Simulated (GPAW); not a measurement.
**Run report: BSiH₄ClO, atomisation calculation**

The run: atomisation calculation of BSiH₄ClO, SMILES [SiH3]OBCl. Method and program: PBE/plane waves, scalar-relativistic datasets (GPAW 26.7.0).

The geometry comes from this level: GFN2-xTB.

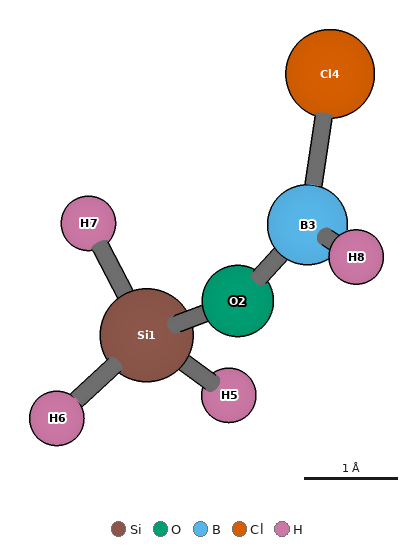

Fig. 1: The structure as given in the input (ball-and-stick view, seen at a tilt; atoms are numbered from 1 in the order of the input). Bond lengths as drawn: B–Cl 1.73 Å, B–H 1.18 Å, B–O 1.31 Å, H–Si 1.46 Å and O–Si 1.63 Å.

### Input (run.py)
```python
from ase import Atoms
from ase.io import read
from gpaw import GPAW, PW

# Atomic positions
atoms = read('run.xyz')
atoms.center(vacuum=4.5)

# Ground state
dft = GPAW(mode={'name': 'pw', 'ecut': 400},
           xc='PBE',
           maxiter=100,
           symmetry='off',
           txt='run.txt')
atoms.calc = dft

e = atoms.get_potential_energy()
e_mol = {'PBE': e}

# Free atoms in the same box, Hund's rule
e_atom = {}
for symbol in sorted(set(atoms.symbols)):
    atom = Atoms(symbol, cell=atoms.cell, pbc=atoms.pbc)
    atom.center()
    atom.calc = GPAW(mode=PW(400),
                     maxiter=150,
                     symmetry='off',
                     hund=True,
                     xc='PBE',
                     txt=f'{symbol}_atom.txt')
    e = atom.get_potential_energy()
    e_atom[symbol] = {'PBE': e}

atomisation = {xc: sum(e_atom[x][xc] for x in atoms.symbols) - e_mol[xc] for xc in e_mol}
for xc, de in atomisation.items():
    print(f'{xc:32} {de:9.3f} eV')
```

### File run.xyz
```
8

Si    -0.256640     1.242930    -0.241690
O     -0.354760    -0.320960     0.214670
B      0.137700    -1.522150     0.363640
Cl     1.743680    -1.885970    -0.153040
H     -0.877280     1.266930    -1.563230
H     -1.029000     1.911710     0.801160
H      1.135380     1.688070    -0.274110
H     -0.499090    -2.380560     0.852610
```

Machine: 1 thread of AMD EPYC (Zen 3), 12 GiB of memory available, shared host.

Launched with:
```bash
python run.py > run.log
```

### Log
```
PBE                                 29.115 eV
```

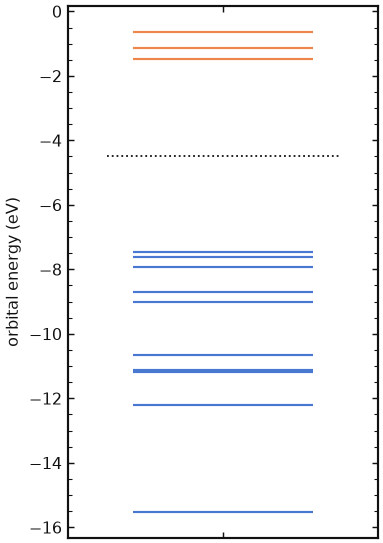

Fig. 2: Orbital energies near the frontier; the dotted line parts filled from empty levels, and levels within 0.02 eV of each other stand side by side. Highest filled −7.47 eV, lowest empty −1.48 eV, 5.99 eV apart.

### Summary

```json
{"quantity": "outcome", "value": "converged"}
{"quantity": "energy relative to the program's reference atoms", "value": "−35.3615 eV"}
{"quantity": "atomisation energy", "value": "29.115 eV"}
{"quantity": "HOMO", "value": "−7.47 eV"}
{"quantity": "LUMO", "value": "−1.48 eV"}
{"quantity": "dipole moment", "value": "1.65 D"}
{"quantity": "wall time", "value": "80 s"}
{"quantity": "peak memory", "value": "1.5 GiB"}
```
